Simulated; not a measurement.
# A GaN well between AlN barriers: predicting the first resolved resonance of electrons

Set-up. Plane waves with PAW datasets, PBE. Leads and well are GaN (zinc blende 001), and the two barriers 8 planes of AlN (zinc blende 001) each, on a net of side 3.217 Å with joins as laid. T(E) is solved on steps of 12.5 meV at the wavevector of the lead's conduction edge. E₁ is the first peak that stands 70 % over the least T within 0.2 eV on each side, counted from the lead's edge (half a step before its first open grid energy); L is the number of planes times their mean spacing in the bulk crystal.

What is known so far:

```
planes in the well  L (Å)  E₁ (eV)  height of the peak
                 8    9.1    0.581                0.99
                10   11.4    0.481                0.92
                12   13.6    0.394                0.96
                18   20.5    0.244                0.78
                22   25.0    0.194                0.78
                32   36.4    0.119                0.53
```

Q: A further well has 14 planes, L = 15.9 Å. Take E₁ = A / (L + δ)², the law of a box with a free offset δ in its width, fit A and δ, and predict E₁.

A: Take u = 1/√E₁: 1.312, 1.442, 1.593, 2.024, 2.270 and 2.899 eV^−½. The means are L = 19.3 Å and u = 1.923; Σ(ΔL Δu) = 30.70 and Σ(ΔL)² = 525.3, so the slope is 0.0585 and reaches u = 0 at L = −13.6 Å, so δ = 13.6 Å. At L = 15.9 Å, u = 0.0585 × (15.9 + 13.6) = 1.723, and E₁ = 1/u² = 0.337 eV.

**The withheld run.** The run gave E₁ = 0.331 eV, so the prediction misses by +6 meV, about a grid step or less. With A = π²ħ²/2m = 37.6 eV Å² / m, the slope means m = 37.6 × 0.0585² = 0.13 mₑ along the normal. δ stands for the tails in finite walls, phase shifts and any departure from a parabola together.

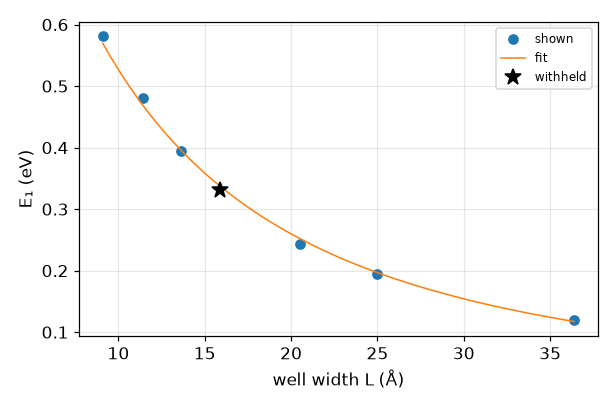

Fit and withheld run.

Caveats: Semilocal functionals make gaps too small, often by an eV or more, which enters masses and offsets. Heights are maxima on the energy grid, and narrower levels, such as those of heavy bands, can be missed. No spin-orbit coupling. Series are chosen for lead steps under 40 meV (30 for wells), a barrier that blocks and a steady trend in the rows shown; the data set holds 516 series of this kind, and not all pass.

Measured cost of this study's runs, whether or not they are used above (PBE, cutoff 420 eV), all on 8 threads of Arm Neoverse V1, shared host:

| run | formula | atoms | k-mesh | wall time |
| --- | --- | --- | --- | --- |
| cell relaxation | GaN | 4 | 8×8×6 | 3.2 s |
| SCF and bands | GaN | 4 | 8×8×6 | 2.1 s |
| cell relaxation | AlN | 4 | 8×8×6 | 2.4 s |
| SCF and bands | AlN | 4 | 8×8×6 | 1.4 s |
| SCF and transmission | Al2Ga3N5 | 40 | 8×8×1 | 51 s |
| SCF, transmission and DOS | Al2Ga3N5 | 40 | 8×8×1 | 57 s |
| SCF and transmission | Al8Ga13N21 | 42 | 8×8×1 | 78 s |
| SCF and transmission | Al4Ga7N11 | 44 | 8×8×1 | 68 s |
| SCF and transmission | Al8Ga15N23 | 46 | 8×8×1 | 1.7 min |
| SCF and transmission | Al8Ga17N25 | 50 | 8×8×1 | 2.2 min |
| SCF and transmission | Al8Ga19N27 | 54 | 8×8×1 | 3.1 min |
| SCF and transmission | AlGa3N4 | 64 | 8×8×1 | 3.4 min |

[Logs are printed without paths, hosts, clocks, repeated set-up lines and the standing remarks that a program may print on its own settings, such as how far it seeks lower states.]
